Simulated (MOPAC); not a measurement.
HBr: frequency calculation

System: HBr, SMILES Br.
Method: PM6-ORG, closed shell, dispersion built in (MOPAC 23.2.5).

The geometry was optimised with PM6-ORG.

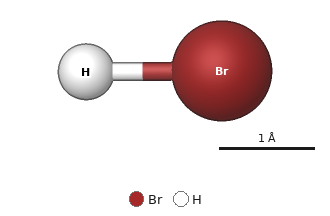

Figure 1. The structure as given in the input (ball-and-stick view, seen on its broad side). Bond lengths as drawn: Br–H 1.43 Å.

## Input file (run.mop)
```
pm6-org force thermo threads=1 aux(precision=6)
frequencies of BrH

Br    -0.596788 +1     0.227171 +1    -0.313803 +1
H      0.616551 +1    -0.213153 +1     0.300787 +1
```

Run on 1 thread of Arm Neoverse V1, 24 GiB of memory available, shared host.

Launch command:
```bash
mopac run.mop
```

## What the program printed
```
MOPAC v23.2.5
PM6-ORG CALCULATION RESULTS

 *  PM6-ORG    - The PM6-ORG Hamiltonian to be used
 *  FORCE      - FORCE CALCULATION SPECIFIED
 *  THREADS=1  - MULTI-THREADING NOT USED
 *  AUX        - OUTPUT AUXILIARY INFORMATION
 *  THERMO     - THERMODYNAMIC QUANTITIES TO BE CALCULATED
pm6-org force thermo threads=1 aux(precision=6)
 frequencies of BrH

   ATOM   CHEMICAL          X               Y               Z
  NUMBER   SYMBOL      (ANGSTROMS)     (ANGSTROMS)     (ANGSTROMS)

     1      Br         -0.59678800  *   0.22717100  *  -0.31380300  *
     2       H          0.61655100  *  -0.21315300  *   0.30078700  *

          CARTESIAN COORDINATES

    NO.       ATOM           X           Y           Z

     1        Br         -0.5968      0.2272     -0.3138
     2         H          0.6166     -0.2132      0.3008

           Empirical Formula: H Br  =     2 atoms

      MOLECULAR POINT GROUP   :   C*v

      RHF CALCULATION, NO. OF DOUBLY OCCUPIED LEVELS = 4

          HEAT OF FORMATION =      -9.159421 KCALS/MOLE

          CARTESIAN COORDINATE DERIVATIVES

   NUMBER  ATOM         X            Y            Z

     1      Br     -0.004735     0.000000     0.000000
     2       H      0.004735     0.000000     0.000000

 DIPOLE           X         Y         Z       TOTAL
 POINT-CHG.     1.035     0.000     0.000     1.035
 HYBRID         0.259    -0.000     0.000     0.259
 SUM            1.295    -0.000     0.000     1.295

          GRADIENT NORM =   0.00670

          MOLECULAR WEIGHT =   80.91

          ROTATIONAL CONSTANTS IN CM(-1)

          A =    0.00000000   B =    8.28676533   C =    8.28676533

           PRINCIPAL MOMENTS OF INERTIA IN UNITS OF 10**(-40)*GRAM-CM**2

          A =        0.0000   B =        3.3780   C =        3.3780

          ORIENTATION OF MOLECULE IN FORCE CALCULATION

    NO.       ATOM         X         Y         Z

     1         Br      -0.0178    0.0000    0.0000
     2          H       1.4118    0.0000    0.0000

    FIRST DERIVATIVES WILL BE USED IN THE CALCULATION OF SECOND DERIVATIVES

          ESTIMATED TIME TO COMPLETE CALCULATION =        0.00 SECONDS

    FOR POINT-GROUP C*v  THERE ARE  84 UNIQUE SYMMETRY FUNCTIONS.

 STEP:   1 TIME =     0.00 SECS, INTEGRAL =      0.00 TIME LEFT: 172800.00
 STEP:   2 TIME =     0.01 SECS, INTEGRAL =      0.01 TIME LEFT: 172799.99
 STEP:   3 TIME =     0.00 SECS, INTEGRAL =      0.01 TIME LEFT: 172799.99
 STEP:   4 TIME =     0.01 SECS, INTEGRAL =      0.02 TIME LEFT: 172799.98
 STEP:   5 TIME =     0.00 SECS, INTEGRAL =      0.02 TIME LEFT: 172799.98
 STEP:   6 TIME =     0.01 SECS, INTEGRAL =      0.02 TIME LEFT: 172799.98

(To convert to Hartree/Bohr^2, multiply by (10^(-21) x N x a0^2)/(4.184 x 627.51) =  0.0642)

           FORCE MATRIX IN MILLIDYNES/ANGSTROM

                 Br  1       H  2
 ------------------------------
    Br    1   4.908212
     H    2   4.908429   4.908645

          HEAT OF FORMATION =      -9.159421 KCALS/MOLE

          ZERO POINT ENERGY       4.136 KCAL/MOL

           NORMAL COORDINATE ANALYSIS (Total motion = 1 Angstrom)

   Root No.       1

                 1 Sig

                2893.1

           1   -0.0125
           2    0.0000
           3    0.0000
           4    0.9875
           5   -0.0000
           6   -0.0000

           MASS-WEIGHTED COORDINATE ANALYSIS (NORMAL COORDINATES)

   Root No.       1

                 1 Sig

                2893.1

           1   -0.1116
           2    0.0000
           3    0.0000
           4    0.9938
           5   -0.0000
           6   -0.0000

          DESCRIPTION OF VIBRATIONS

 VIBRATION          1    1Sig        ATOM PAIR     ENERGY CONTRIBUTION    RADIAL
 FREQUENCY          2893.07         Br1 -- H 2        +100.0% (100.0%)    100.0%
 TRANSITION DIPOLE   0.7041
 TRAVEL (Ang.)       0.1530
 REDUCED MASS        0.9953
 EFFECTIVE MASS      1.2161
 FORCE CONSTANT      4.9084

      SYMMETRY NUMBER FOR POINT-GROUP C*v =  1

          SYSTEM IS A GROUND STATE

 frequencies of BrH

          MOLECULE IS LINEAR

          THERE ARE  1 GENUINE VIBRATIONS IN THIS SYSTEM
          THIS THERMODYNAMICS CALCULATION IS LIMITED TO
          MOLECULES WHICH HAVE NO INTERNAL ROTATIONS

                    CALCULATED THERMODYNAMIC PROPERTIES
                                          *
   TEMP. (K)   PARTITION FUNCTION   H.O.F.    ENTHALPY  HEAT CAPACITY ENTROPY
                                   KCAL/MOL   CAL/MOLE    CAL/K/MOL  CAL/K/MOL

 298.00  VIB.     0.1000D+01                     0.0071     0.0003     0.0000
         ROT.     0.2499D+02                   592.1869     1.9872     8.3833
         INT.     0.2499D+02                   592.1940     1.9875     8.3833
         TRA.     0.7036D+27                  1480.4672     4.9680    39.0844
         TOT.                       -9.159    2072.6611     6.9555    47.4677

 200.00  VIB.     0.1000D+01                     0.0000     0.0000     0.0000
         ROT.     0.1677D+02                   397.4409     1.9872     7.5909
         INT.     0.1677D+02                   397.4409     1.9872     7.5909
         TRA.     0.3869D+27                   993.6021     4.9680    37.1033
         TOT.                       -9.841    1391.0430     6.9552    44.6941

 210.00  VIB.     0.1000D+01                     0.0000     0.0000     0.0000
         ROT.     0.1761D+02                   417.3129     1.9872     7.6878
         INT.     0.1761D+02                   417.3129     1.9872     7.6878
         TRA.     0.4162D+27                  1043.2822     4.9680    37.3457
         TOT.                       -9.771    1460.5952     6.9552    45.0335

 220.00  VIB.     0.1000D+01                     0.0001     0.0000     0.0000
         ROT.     0.1845D+02                   437.1849     1.9872     7.7803
         INT.     0.1845D+02                   437.1850     1.9872     7.7803
         TRA.     0.4463D+27                  1092.9623     4.9680    37.5768
         TOT.                       -9.702    1530.1473     6.9552    45.3570

 230.00  VIB.     0.1000D+01                     0.0001     0.0000     0.0000
         ROT.     0.1929D+02                   457.0570     1.9872     7.8686
         INT.     0.1929D+02                   457.0571     1.9872     7.8686
         TRA.     0.4771D+27                  1142.6424     4.9680    37.7976
         TOT.                       -9.632    1599.6995     6.9552    45.6662

 240.00  VIB.     0.1000D+01                     0.0002     0.0000     0.0000
         ROT.     0.2013D+02                   476.9290     1.9872     7.9532
         INT.     0.2013D+02                   476.9293     1.9872     7.9532
         TRA.     0.5086D+27                  1192.3226     4.9680    38.0090
         TOT.                       -9.563    1669.2518     6.9552    45.9622

 250.00  VIB.     0.1000D+01                     0.0005     0.0000     0.0000
         ROT.     0.2097D+02                   496.8011     1.9872     8.0343
         INT.     0.2097D+02                   496.8016     1.9872     8.0343
         TRA.     0.5407D+27                  1242.0027     4.9680    38.2119
         TOT.                       -9.493    1738.8042     6.9552    46.2461

 260.00  VIB.     0.1000D+01                     0.0009     0.0001     0.0000
         ROT.     0.2181D+02                   516.6731     1.9872     8.1122
         INT.     0.2181D+02                   516.6740     1.9873     8.1122
         TRA.     0.5734D+27                  1291.6828     4.9680    38.4067
         TOT.                       -9.424    1808.3568     6.9553    46.5189

 270.00  VIB.     0.1000D+01                     0.0017     0.0001     0.0000
         ROT.     0.2265D+02                   536.5451     1.9872     8.1872
         INT.     0.2265D+02                   536.5468     1.9873     8.1872
         TRA.     0.6068D+27                  1341.3629     4.9680    38.5942
         TOT.                       -9.354    1877.9097     6.9553    46.7814

 280.00  VIB.     0.1000D+01                     0.0029     0.0002     0.0000
         ROT.     0.2348D+02                   556.4172     1.9872     8.2595
         INT.     0.2348D+02                   556.4201     1.9874     8.2595
         TRA.     0.6408D+27                  1391.0430     4.9680    38.7749
         TOT.                       -9.285    1947.4631     6.9554    47.0344

 290.00  VIB.     0.1000D+01                     0.0048     0.0002     0.0000
         ROT.     0.2432D+02                   576.2892     1.9872     8.3292
         INT.     0.2432D+02                   576.2941     1.9874     8.3292
         TRA.     0.6755D+27                  1440.7231     4.9680    38.9492
         TOT.                       -9.215    2017.0172     6.9555    47.2785

 300.00  VIB.     0.1000D+01                     0.0078     0.0004     0.0000
         ROT.     0.2516D+02                   596.1613     1.9872     8.3966
         INT.     0.2516D+02                   596.1691     1.9876     8.3966
         TRA.     0.7107D+27                  1490.4032     4.9680    39.1176
         TOT.                       -9.146    2086.5723     6.9556    47.5143

 310.00  VIB.     0.1000D+01                     0.0122     0.0005     0.0000
         ROT.     0.2600D+02                   616.0333     1.9872     8.4618
         INT.     0.2600D+02                   616.0455     1.9877     8.4618
         TRA.     0.7466D+27                  1540.0833     4.9680    39.2805
         TOT.                       -9.076    2156.1288     6.9557    47.7423

 320.00  VIB.     0.1000D+01                     0.0186     0.0008     0.0001
         ROT.     0.2684D+02                   635.9054     1.9872     8.5248
         INT.     0.2684D+02                   635.9239     1.9880     8.5249
         TRA.     0.7830D+27                  1589.7634     4.9680    39.4383
         TOT.                       -9.006    2225.6873     6.9560    47.9632

 330.00  VIB.     0.1000D+01                     0.0275     0.0011     0.0001
         ROT.     0.2768D+02                   655.7774     1.9872     8.5860
         INT.     0.2768D+02                   655.8049     1.9883     8.5861
         TRA.     0.8200D+27                  1639.4435     4.9680    39.5911
         TOT.                       -8.937    2295.2484     6.9563    48.1772

 340.00  VIB.     0.1000D+01                     0.0399     0.0014     0.0001
         ROT.     0.2852D+02                   675.6494     1.9872     8.6453
         INT.     0.2852D+02                   675.6893     1.9886     8.6454
         TRA.     0.8575D+27                  1689.1236     4.9680    39.7395
         TOT.                       -8.867    2364.8129     6.9567    48.3849

 350.00  VIB.     0.1000D+01                     0.0566     0.0019     0.0002
         ROT.     0.2936D+02                   695.5215     1.9872     8.7029
         INT.     0.2936D+02                   695.5781     1.9891     8.7031
         TRA.     0.8956D+27                  1738.8037     4.9680    39.8835
         TOT.                       -8.798    2434.3818     6.9571    48.5866

 360.00  VIB.     0.1000D+01                     0.0787     0.0025     0.0002
         ROT.     0.3019D+02                   715.3935     1.9872     8.7589
         INT.     0.3019D+02                   715.4723     1.9897     8.7591
         TRA.     0.9343D+27                  1788.4838     4.9680    40.0234
         TOT.                       -8.728    2503.9561     6.9577    48.7826

 370.00  VIB.     0.1000D+01                     0.1076     0.0033     0.0003
         ROT.     0.3103D+02                   735.2656     1.9872     8.8134
         INT.     0.3103D+02                   735.3732     1.9905     8.8137
         TRA.     0.9735D+27                  1838.1639     4.9680    40.1595
         TOT.                       -8.659    2573.5371     6.9585    48.9732

 380.00  VIB.     0.1000D+01                     0.1447     0.0042     0.0004
         ROT.     0.3187D+02                   755.1376     1.9872     8.8663
         INT.     0.3187D+02                   755.2823     1.9914     8.8668
         TRA.     0.1013D+28                  1887.8440     4.9680    40.2920
         TOT.                       -8.589    2643.1263     6.9594    49.1588

 390.00  VIB.     0.1000D+01                     0.1916     0.0052     0.0005
         ROT.     0.3271D+02                   775.0097     1.9872     8.9180
         INT.     0.3271D+02                   775.2012     1.9924     8.9185
         TRA.     0.1053D+28                  1937.5242     4.9680    40.4211
         TOT.                       -8.519    2712.7254     6.9605    49.3396

 400.00  VIB.     0.1000D+01                     0.2502     0.0065     0.0007
         ROT.     0.3355D+02                   794.8817     1.9872     8.9683
         INT.     0.3355D+02                   795.1319     1.9937     8.9690
         TRA.     0.1094D+28                  1987.2043     4.9680    40.5469
         TOT.                       -8.450    2782.3361     6.9617    49.5158

   *: NOTE: HEATS OF FORMATION ARE RELATIVE TO THE
            ELEMENTS IN THEIR STANDARD STATE AT 298K
              (=  Standard Enthalpy of Formation).

            Hvib:  Zero-point energy is not included.
                   frequencies of less than zero cm-1 are not included.
            Hrot = (3/2)RT
            Htra = (3/2)RT + pV = (5/2)RT

            Heat capacity is Cp, not Cv

           FORCE CONSTANT IN CARTESIAN COORDINATES (Millidynes/A)

    ATOM   CHEMICAL       X               Y               Z
   NUMBER   SYMBOL  FORCE CONSTANT  FORCE CONSTANT  FORCE CONSTANT

      1      Br        4.908410        0.009338        0.009338
      2       H        4.908410        0.009338        0.009338

 *                    *
 * JOB ENDED NORMALLY *
 *                    *

 TOTAL JOB TIME:             0.03 SECONDS

 == MOPAC DONE ==
```

## Summary

- outcome: converged
- heat of formation: −9.16 kcal/mol
- basis functions: 10
- zero-point energy: 0.006591 hartree
- wavenumbers, lowest and highest: 2893 cm⁻¹
- peak memory: 0.076 GiB

MOPAC's energies along a path are heats of formation.
